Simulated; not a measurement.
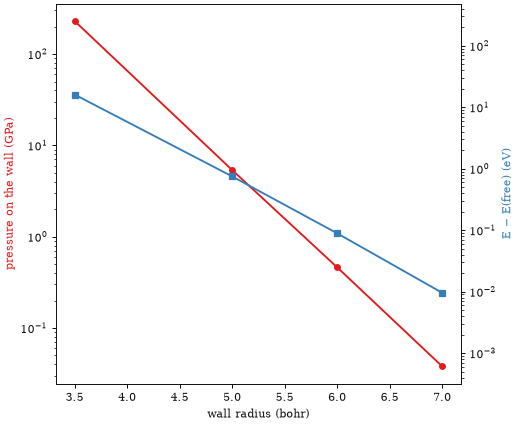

Rn²⁺ (Z = 86, 84 electrons); electrons: [Xe] 4f14 5d10 6s2 6p4 (high spin). It is put inside a hard spherical wall of varying radius. The calculation used the in-house radial solver at this level: scalar-relativistic Kohn-Sham, PBEsol, spin-polarised, spherical densities, finite nucleus. The plot shows the pressure on the wall (left axis) and the energy above the free species (right axis).

**Read the pressure and the energy cost of confinement.**

The pressure grows from 0.038 GPa at 7 bohr through 0.46 GPa at 6 bohr to 230 GPa at 3.5 bohr, and the energy above the free species from 0.00961 eV through 0.0891 eV to 16.1 eV. The pressure is −dE/dV with V = 4πR³/3.

Run times: 7 timed runs behind this took 0.35 to 0.38 s of wall time each (median 0.37 s), on one thread (processor not recorded).
